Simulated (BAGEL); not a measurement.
**CH8BNSi (SMILES BN(C)[SiH3]) at PBE0/6-31G(d) (density fitting with cc-pvqz-jkfit, spherical functions)**

What is the energy change on altering one bond length of CH8BNSi at PBE0/6-31G* (density fitting with cc-pvqz-jkfit, spherical functions)? 

The results are computed with BAGEL 1.2.2.

2 further runs of the same task are left out: 2 set aside as unsound or not needed.

## (1) Starting point

CH8BNSi has 12 atoms, charge 0, and is taken as a singlet. SMILES: `BN(C)[SiH3]`. The coordinates come from a PBE0-D4/def2-TZVP relaxation.

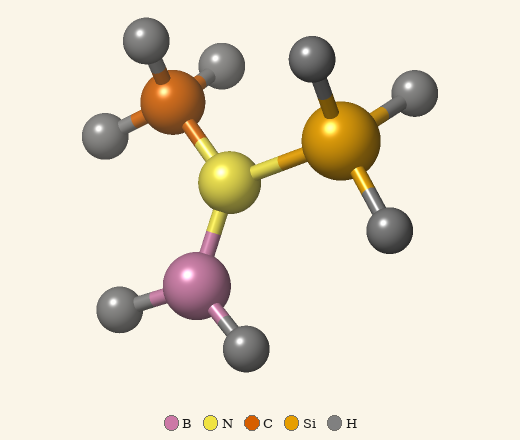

Viewed from a chosen angle; boron pink, nitrogen yellow, carbon orange, silicon amber, hydrogen grey.

## (2) The energy at PBE0/6-31G(d) (density fitting with cc-pvqz-jkfit, spherical functions)

Input file job.json:

```json
{ "bagel" : [

{
  "title" : "molecule",
  "basis" : "6-31gs.json",
  "df_basis" : "cc-pvqz-jkfit",
  "angstrom" : true,
  "geometry" : [
    { "atom" : "B", "xyz" : [    0.889800,    0.833600,    1.104200 ] },
    { "atom" : "N", "xyz" : [    0.070800,    0.136300,    0.215000 ] },
    { "atom" : "C", "xyz" : [   -1.362600,   -0.009500,    0.440600 ] },
    { "atom" : "Si", "xyz" : [    0.692900,   -0.617800,   -1.237300 ] },
    { "atom" : "H", "xyz" : [    2.061000,    0.924100,    0.872700 ] },
    { "atom" : "H", "xyz" : [    0.404800,    1.328800,    2.083400 ] },
    { "atom" : "H", "xyz" : [   -1.643400,    0.494400,    1.365400 ] },
    { "atom" : "H", "xyz" : [   -1.938000,    0.428000,   -0.381600 ] },
    { "atom" : "H", "xyz" : [   -1.644100,   -1.064500,    0.520900 ] },
    { "atom" : "H", "xyz" : [    0.397600,   -2.076100,   -1.200500 ] },
    { "atom" : "H", "xyz" : [    2.150200,   -0.383200,   -1.324900 ] },
    { "atom" : "H", "xyz" : [   -0.002200,   -0.049200,   -2.424100 ] }
  ]
},
{
  "title" : "ks",
  "xc_func" : "pbe0"
},
{
  "title" : "print",
  "file" : "orbitals.molden",
  "orbitals" : true
}

]}
```

The basis set 6-31G* is read from a file made from the Basis Set Exchange's data (not shown).

Started as:

```bash
$ BAGEL_NUM_THREADS=1 BAGEL job.json > job.out
```

What it wrote:

```text
* using 1 threads per process

  ===============================================================
  ===============================================================

  *** Geometry ***

  { "atom" : "B", "xyz" : [      1.681478,      1.575276,      2.086636 ] },
  { "atom" : "N", "xyz" : [      0.133793,      0.257570,      0.406291 ] },
  { "atom" : "C", "xyz" : [     -2.574941,     -0.017952,      0.832613 ] },
  { "atom" : "Si", "xyz" : [      1.309391,     -1.167473,     -2.338158 ] },
  { "atom" : "H", "xyz" : [      3.894726,      1.746296,      1.649164 ] },
  { "atom" : "H", "xyz" : [      0.764961,      2.511068,      3.937055 ] },
  { "atom" : "H", "xyz" : [     -3.105576,      0.934281,      2.580232 ] },
  { "atom" : "H", "xyz" : [     -3.662289,      0.808803,     -0.721119 ] },
  { "atom" : "H", "xyz" : [     -3.106899,     -2.011613,      0.984358 ] },
  { "atom" : "H", "xyz" : [      0.751355,     -3.923260,     -2.268616 ] },
  { "atom" : "H", "xyz" : [      4.063289,     -0.724143,     -2.503698 ] },
  { "atom" : "H", "xyz" : [     -0.004157,     -0.092975,     -4.580885 ] },

  Number of auxiliary basis functions:      874

  Since a DF basis is specified, we compute 2- and 3-index integrals:
    o Being stored without compression. Storage requirement is 0.040 GB

  Number of basis functions:       76
  Number of electrons      :       40

    * METHOD: MOLECULE                             1.24

  *** Kohn-Sham DFT ***

    * Removing 22836 points whose weight is below 1.00e-10
    * Grid points: 156036

  === Nuclear Repulsion ===
   161.2137846721

       - DIIS with orbital gradients will be used.

  === KS iteration (pbe0 / 6-31gs.json) ===
      0       -375.15791092          0.18316048           0.69
      1       -385.52110583          0.11691696           0.67
      2       -383.03580724          0.18797997           0.64
      3       -401.88762392          0.10743793           0.69
      4       -409.86455938          0.07179578           0.71
      5       -407.74798291          0.09630182           0.65
      6       -408.15928778          0.09529353           0.67
      7       -404.81240077          0.10973682           0.64
      8       -411.70653831          0.00887099           0.65
      9       -411.72222726          0.00671028           0.67
     10       -411.74032695          0.00109907           0.64
     11       -411.74083683          0.00036618           0.67
     12       -411.74088879          0.00005463           0.66
     13       -411.74088988          0.00000859           0.67
     14       -411.74088992          0.00000209           0.64
     15       -411.74088992          0.00000090           0.64
     16       -411.74088992          0.00000035           0.65
     17       -411.74088992          0.00000012           0.65
     18       -411.74088992          0.00000004           0.64
     19       -411.74088992          0.00000001           0.64
     20       -411.74088992          0.00000000           0.64
    * SCF iteration converged.

    * Permanent dipole moment:
           (    0.496741,     0.253243,     0.257938) a.u.

    * METHOD: KS                                  15.21

    * METHOD: PRINT                                0.01

  ===============================================================
```

It took 17 s on 1 thread of Intel Xeon Platinum 8259CL at 2.50GHz (Skylake/Cascade Lake), shared host; peak memory 0.57 GiB.

## (3) The distorted shape

Input file calc.json:

```json
{ "bagel": [

{
  "title": "molecule",
  "basis": "6-31gs.json",
  "df_basis": "cc-pvqz-jkfit",
  "angstrom": true,
  "geometry": [
    { "atom": "B", "xyz": [    1.177477,    0.614867,    1.515267 ] },
    { "atom": "N", "xyz": [    0.358477,   -0.082433,    0.626067 ] },
    { "atom": "C", "xyz": [   -1.074923,   -0.228233,    0.851667 ] },
    { "atom": "Si", "xyz": [    0.980577,   -0.836533,   -0.826233 ] },
    { "atom": "H", "xyz": [    2.348677,    0.705367,    1.283767 ] },
    { "atom": "H", "xyz": [    0.692477,    1.110067,    2.494467 ] },
    { "atom": "H", "xyz": [   -1.355723,    0.275667,    1.776467 ] },
    { "atom": "H", "xyz": [   -1.938000,    0.428000,   -0.381600 ] },
    { "atom": "H", "xyz": [   -1.356423,   -1.283233,    0.931967 ] },
    { "atom": "H", "xyz": [    0.685277,   -2.294833,   -0.789433 ] },
    { "atom": "H", "xyz": [    2.437877,   -0.601933,   -0.913833 ] },
    { "atom": "H", "xyz": [    0.285477,   -0.267933,   -2.013033 ] }
  ]
},
{ "title": "ks", "xc_func": "pbe0" },
{ "title": "print", "file": "orbitals.molden", "orbitals": true }

]}
```

The basis set 6-31G* is read from a file made from the Basis Set Exchange's data (not shown).

Started as:

```bash
$ BAGEL_NUM_THREADS=1 BAGEL calc.json > calc.out
```

What it wrote:

```text
* using 1 threads per process

  ===============================================================
  ===============================================================

  *** Geometry ***

  { "atom" : "B", "xyz" : [      2.225109,      1.161930,      2.863440 ] },
  { "atom" : "N", "xyz" : [      0.677423,     -0.155776,      1.183095 ] },
  { "atom" : "C", "xyz" : [     -2.031310,     -0.431298,      1.609417 ] },
  { "atom" : "Si", "xyz" : [      1.853022,     -1.580818,     -1.561354 ] },
  { "atom" : "H", "xyz" : [      4.438356,      1.332950,      2.425968 ] },
  { "atom" : "H", "xyz" : [      1.308592,      2.097723,      4.713859 ] },
  { "atom" : "H", "xyz" : [     -2.561945,      0.520935,      3.357036 ] },
  { "atom" : "H", "xyz" : [     -3.662289,      0.808803,     -0.721119 ] },
  { "atom" : "H", "xyz" : [     -2.563268,     -2.424959,      1.761162 ] },
  { "atom" : "H", "xyz" : [      1.294986,     -4.336606,     -1.491812 ] },
  { "atom" : "H", "xyz" : [      4.606920,     -1.137489,     -1.726894 ] },
  { "atom" : "H", "xyz" : [      0.539473,     -0.506320,     -3.804081 ] },

  Number of auxiliary basis functions:      874

  Since a DF basis is specified, we compute 2- and 3-index integrals:
    o Being stored without compression. Storage requirement is 0.040 GB

  Number of basis functions:       76
  Number of electrons      :       40

    * METHOD: MOLECULE                             1.20

  *** Kohn-Sham DFT ***

    * Removing 22188 points whose weight is below 1.00e-10
    * Grid points: 156684

  === Nuclear Repulsion ===
   159.4790253778

       - DIIS with orbital gradients will be used.

  === KS iteration (pbe0 / 6-31gs.json) ===
      0       -374.47903533          0.18476887           0.69
      1       -385.35020329          0.11380363           0.64
      2       -381.95650787          0.18701221           0.67
      3       -400.72999001          0.11472680           0.64
      4       -408.20803423          0.09472848           0.65
      5       -405.03498424          0.10857648           0.64
      6       -404.99273057          0.10755524           0.70
      7       -394.31634088          0.15435510           0.72
      8       -411.39343839          0.02542411           0.63
      9       -411.59025075          0.01122488           0.65
     10       -411.66125147          0.00374951           0.63
     11       -411.66649032          0.00204048           0.69
     12       -411.66795693          0.00068788           0.63
     13       -411.66813848          0.00005118           0.63
     14       -411.66813939          0.00001644           0.63
     15       -411.66813950          0.00000652           0.64
     16       -411.66813951          0.00000399           0.64
     17       -411.66813952          0.00000093           0.64
     18       -411.66813952          0.00000024           0.64
     19       -411.66813952          0.00000010           0.64
     20       -411.66813952          0.00000001           0.63
     21       -411.66813952          0.00000000           0.63
    * SCF iteration converged.

    * Permanent dipole moment:
           (    0.250833,     0.331799,     0.091520) a.u.

    * METHOD: KS                                  15.70

    * METHOD: PRINT                                0.01

  ===============================================================
```

It took 17 s on 1 thread of Intel Xeon Platinum 8259CL at 2.50GHz (Skylake/Cascade Lake), shared host; peak memory 0.57 GiB.

## (4) Summary of results

Level: PBE0/6-31G* (density fitting with cc-pvqz-jkfit, spherical functions).

| quantity | value |
| --- | --- |
| first shape: total energy | -411.74089 Eh |
| first shape: dipole moment | 1.56 D |
| first shape: HOMO energy | -7.84 eV |
| first shape: LUMO energy | 0.48 eV |
| first shape: HOMO–LUMO gap | 8.31 eV |
| distorted shape: total energy | -411.66814 Eh |
| distorted shape: dipole moment | 1.08 D |
| distorted shape: HOMO energy | -7.68 eV |
| distorted shape: LUMO energy | -0.25 eV |
| distorted shape: HOMO–LUMO gap | 7.43 eV |
| energy change with the C3–H8 bond stretched from 1.095 to 1.642 Å | 1.980 eV |

With the C3–H8 bond stretched from 1.095 to 1.642 Å the energy rises by 1.98 eV (191 kJ/mol). The first shape isn't relaxed at this level, so the change isn't measured from a minimum.
